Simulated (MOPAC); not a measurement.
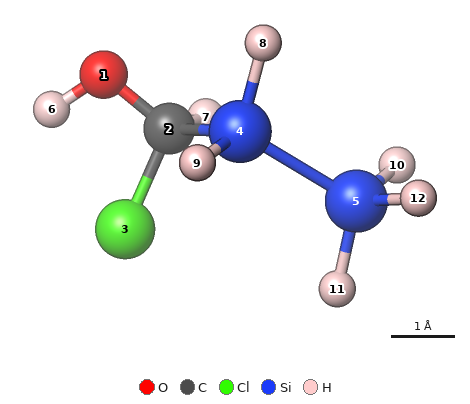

Fig. 1: The structure as given in the input (ball-and-stick view, seen at a tilt; atoms are numbered from 1 in the order of the input). Bond lengths as drawn: C–Cl 1.78 Å, C–H 1.10 Å, C–O 1.37 Å, C–Si 1.88 Å, H–O 1.04 Å, H–Si 1.44 to 1.53 Å and Si–Si 2.24 Å.

**CH₇ClOSi₂: optimise calculation**

The run: optimise calculation of CH₇ClOSi₂, SMILES OC(Cl)[SiH2][SiH3]. Method and program: RM1, RHF, in an applied electric field (MOPAC 23.2.5).

The geometry: force field.

## The input (calc.mop)
```
RM1 CYCLES=30 LBFGS GNORM=0.05 ITRY=67 FIELD=(1.0,-0.2,-0.5) GEO-OK AUX(PRECISION=6) T=10M THREADS=1
job CH7ClOSi2

O     0.000000  0    0.000000  0    0.000000  0   0   0   0
C     1.367062  1    0.000000  0    0.000000  0   1   0   0
Cl    1.777662  1  105.765790  1    0.000000  0   2   1   0
Si    1.879721  1  118.032560  1 -120.610830  1   2   1   3
Si    2.236964  1  109.987970  1 -166.690870  1   4   2   1
H     1.035580  1  106.142350  1   -8.211000  1   1   2   3
H     1.100898  1  108.463380  1  105.552500  1   2   1   6
H     1.508631  1  107.724260  1   76.347730  1   4   2   7
H     1.439862  1  105.507900  1 -118.688400  1   4   8   2
H     1.528402  1  110.483340  1  179.014210  1   5   4   9
H     1.476027  1  106.291420  1  120.009350  1   5  10   4
H     1.473783  1  109.060850  1 -115.634340  1   5  11  10
```

Launched with:
```bash
mopac calc.mop
```

## What the program printed
```
MOPAC v23.2.5
RM1 CALCULATION RESULTS

 *  RM1        - The RM1 Hamiltonian to be used
 *  GEO-OK     - OVERRIDE INTERATOMIC DISTANCE AND OTHER SAFETY CHECKS
 *  FIELD      - AN EXTERNAL ELECTRIC FIELD IS TO BE USED
 *  LBFGS      - USE THE LBFGS GEOMETRY OPTIMIZER
 *  THREADS=1  - MULTI-THREADING NOT USED
 *  CYCLES=    - DO A MAXIMUM OF 30 STEPS
 *  GNORM      - EXIT WHEN GRADIENT NORM DROPS BELOW 0.050
 *  ITRY=      - DO A MAXIMUM OF    67 ITERATIONS FOR SCF
 *  AUX        - OUTPUT AUXILIARY INFORMATION
RM1 CYCLES=30 LBFGS GNORM=0.05 ITRY=67 FIELD=(1.0,-0.2,-0.5) GEO-OK AUX(PRECISION=6) T=10M THREADS=1
 job CH7ClOSi2

  ATOM    CHEMICAL      BOND LENGTH      BOND ANGLE     TWIST ANGLE
 NUMBER    SYMBOL       (ANGSTROMS)      (DEGREES)       (DEGREES)
   (I)                     NA:I           NB:NA:I       NC:NB:NA:I       NA    NB    NC
     1       O          0.00000000       0.0000000       0.0000000        0     0     0
     2       C          1.36706200  *    0.0000000       0.0000000        1     0     0
     3      Cl          1.77766200  *  105.7657900  *    0.0000000        2     1     0
     4      Si          1.87972100  *  118.0325600  * -120.6108300  *     2     1     3
     5      Si          2.23696400  *  109.9879700  * -166.6908700  *     4     2     1
     6       H          1.03558000  *  106.1423500  *   -8.2110000  *     1     2     3
     7       H          1.10089800  *  108.4633800  *  105.5525000  *     2     1     6
     8       H          1.50863100  *  107.7242600  *   76.3477300  *     4     2     7
     9       H          1.43986200  *  105.5079000  * -118.6884000  *     4     8     2
    10       H          1.52840200  *  110.4833400  *  179.0142100  *     5     4     9
    11       H          1.47602700  *  106.2914200  *  120.0093500  *     5    10     4
    12       H          1.47378300  *  109.0608500  * -115.6343400  *     5    11    10

          CARTESIAN COORDINATES

    NO.       ATOM           X           Y           Z

     1         O          0.0000      0.0000      0.0000
     2         C          1.3671      0.0000      0.0000
     3        Cl          1.8501      1.7108      0.0000
     4        Si          2.2505     -0.8449     -1.4280
     5        Si          4.4156     -1.1155     -0.9350
     6         H         -0.2879      0.9846      0.1421
     7         H          1.7157     -0.4208      0.9557
     8         H          1.6278     -2.2066     -1.6121
     9         H          2.0197     -0.1456     -2.6653
    10         H          4.5733     -1.8422      0.4003
    11         H          5.0788      0.1934     -0.7749
    12         H          5.1365     -1.8989     -1.9540

 DATA ARE NOT AVAILABLE FOR ELEMENT NO. 14

          SOME ELEMENTS HAVE BEEN SPECIFIED FOR WHICH
          NO PARAMETERS ARE AVAILABLE.  CALCULATION STOPPED.

          Parameters for some elements are missing

           Empirical Formula: C H7 O Cl Si2  =    12 atoms

 *                                                                            *
 *     Error and normal termination messages reported in this calculation     *
 *                                                                            *
 * Parameters for some elements are missing                                   *
 * JOB ENDED NORMALLY                                                         *
 *                                                                            *

 TOTAL JOB TIME:             0.01 SECONDS

 == MOPAC DONE ==
```

## What the run reported

```csv
quantity,value
outcome,refused by the program
hardware,"1 thread of Arm Neoverse N1, 16 GiB of memory available, shared host"
```

## Diagnosis

Some settings of this run were drawn to be unusual or wrong. The program refused the input: “Parameters for some elements are missing”
